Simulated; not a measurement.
**CH4OZn: density, localisation and related maps**

Input

```
crystal:
  periodic: [false, false, false]
  atoms:
    - { symbol: Zn, position_ang: [0.0, 0.0, 0.0] }
    - { symbol: O, position_ang: [0.0, 0.0, 1.79] }
    - { symbol: H, position_ang: [-0.9095, -0.2814, 2.1271] }
    - { symbol: C, position_ang: [0.0, 0.0, -1.98] }
    - { symbol: H, position_ang: [0.2799, -1.0082, -2.3505] }
    - { symbol: H, position_ang: [-1.0131, 0.2617, -2.3505] }
    - { symbol: H, position_ang: [0.7332, 0.7465, -2.3505] }
basis:
  gaussian: { orbitals: def2-SVP }
hamiltonian:
  xc: b3lyp
relax:
  f_tol: 0.02
  max_steps: 40
output:
  orbitals: {}
```

Command:

```sh
dft run input.yaml --threads 2 --pin off --max-ram 3072MiB --backend cpu --events-out ev --progress --plain --runs-dir out
```

The fields are those of the run's last geometry, not of the input's.

Method: RKS B3LYP/def2-SVP.

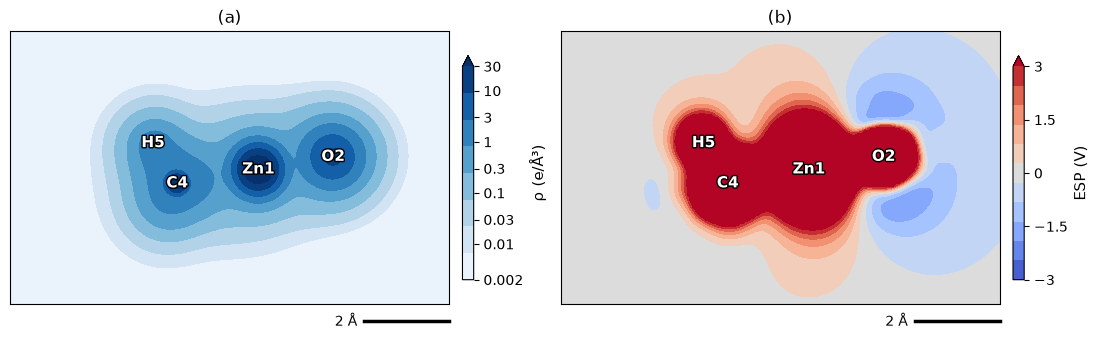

Figure 1. (a) total electron density; (b) electrostatic potential on the plane of atoms Zn1, C4 and H5.

Q: Read the bonding off the picture.

A: The plane passes through Zn, O, C and H nuclei. Zn–O (1.79 Å): ρ is about 0.83 e/Å³ halfway. C–Zn (1.94 Å): ρ is about 0.76 e/Å³ halfway. C–H (1.10 Å): ρ at the midpoint is about 1.9 e/Å³. In this plane, outside the dense part of the molecule, the potential is most negative (−1.8 V) near O2.

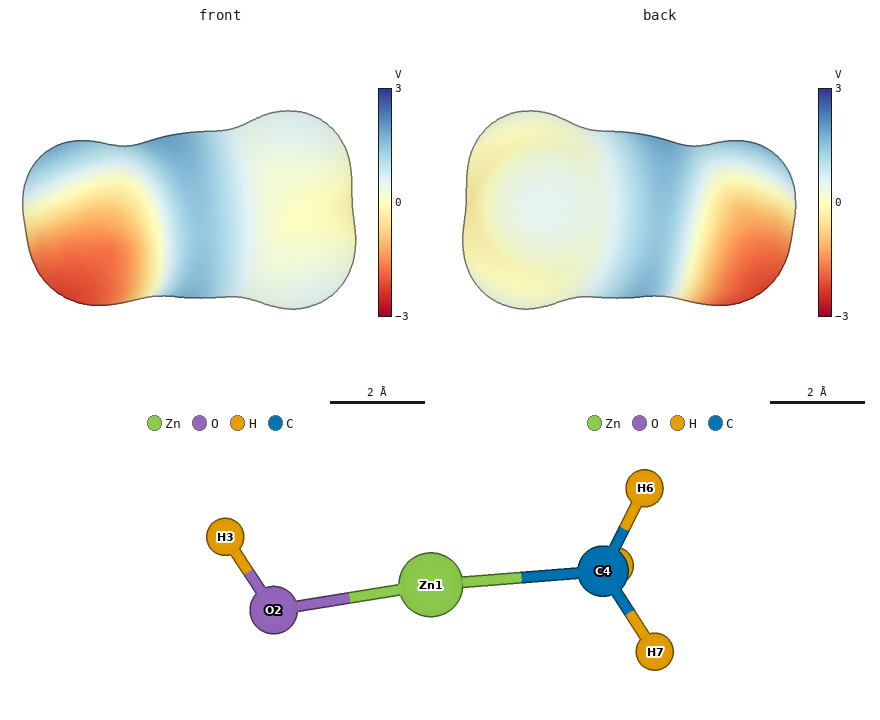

Figure 2. The molecular electrostatic potential painted on the density surface at 0.002 e/bohr³, seen from the front and from behind; the colour scale runs from red (negative) to blue (positive). The bare structure is drawn below in the same view.

Q: Describe the electrostatic potential map.

A: The most negative region (about −2.2 V) lies over O2, the most positive (about +1.8 V) over Zn1. O2 is a likely acceptor of a hydrogen bond.

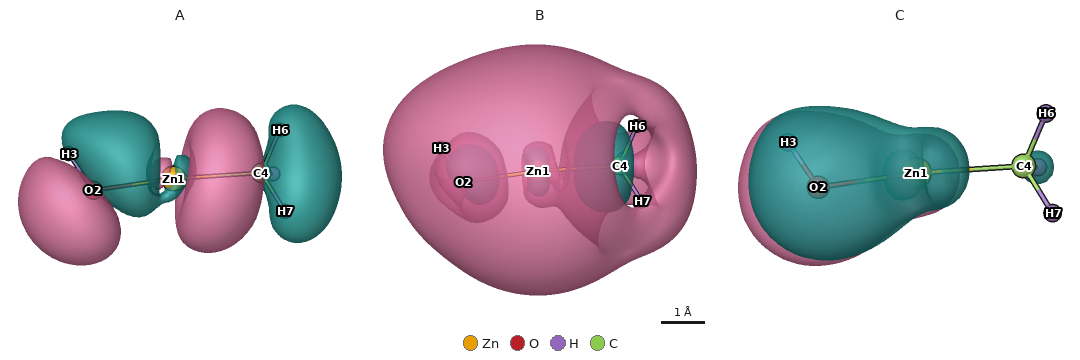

Figure 3. Three frontier orbitals at ±0.05 Å⁻³ᐟ² (teal and pink are the two phases), in no order.

Q: Which picture is the HOMO−1, the HOMO and the LUMO?

A: A is the HOMO−1 (−7.45 eV). It lies mainly on O2 (about 55 %), C4 (about 25 %) and Zn1 (about 15 %). C is the HOMO (−7.05 eV). It lies mainly on O2 (about 85 %) and Zn1 (about 10 %); largely a lone pair of O2. B is the LUMO (−0.37 eV). Its weight (Hirshfeld) is mainly on Zn1 (about 55 %), C4 (about 15 %), O2 (about 10 %) and H3 (about 10 %).

Q: What is the HOMO–LUMO gap?

A: 6.68 eV between the orbital energies.

Cost: the B3LYP/def2-SVP relaxation behind this (7 atoms in its input) took 23 s of wall time on 2 threads of Arm Neoverse N1, with a peak memory of 0.15 GiB. The host was shared, and the program was a development build.
